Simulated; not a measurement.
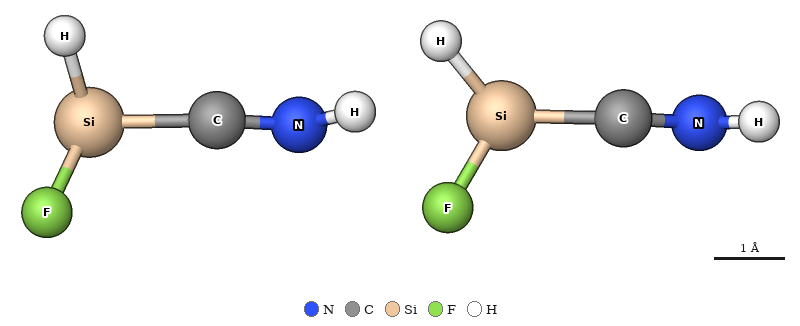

Two geometries of CH₂FNSi, drawn at one scale. One is the start of a relaxation, the other its converged end. Style: ball-and-stick. Shown face on.

These are results of RKS PBE/def2-SVP, not measurements. Settings: no spin polarisation; force threshold 0.015 eV/Å; at most 40 steps.

> Which one is relaxed?

The left one is the relaxed one. The run was meant to prepare an end point of a later path (torsion) calculation, from a guessed geometry; whether the relaxed structure still is that end point isn't judged here. After 11 accepted moves (12 points after the start) the energy has fallen by 0.361 eV. The largest force component goes from 1.1 to 0.0077 eV/Å. The line search rejected the trial step at point 6 of the run, counted from 0. The largest move after the best rigid fit is that of an H atom, 0.38 Å. By element the largest moves are H 0.38 Å, Si 0.29 Å, C 0.23 Å, F 0.11 Å, N 0.07 Å. Among the contacts that change: C–Si 1.787 → 1.868 Å, H–Si 1.445 → 1.523 Å, F–Si 1.619 → 1.658 Å, C–N 1.232 → 1.215 Å. Bond angles that change, for instance: C–Si–H 122.1° → 95.7°, N–C–Si 139.5° → 153.2°, C–N–H 119.0° → 126.5°. The run took 26 s on 1 thread of Intel(R) Xeon(R) Platinum 8259CL CPU @ 2.50GHz (Skylake/Cascade Lake), with other jobs on the host, peak memory 0.17 GiB.
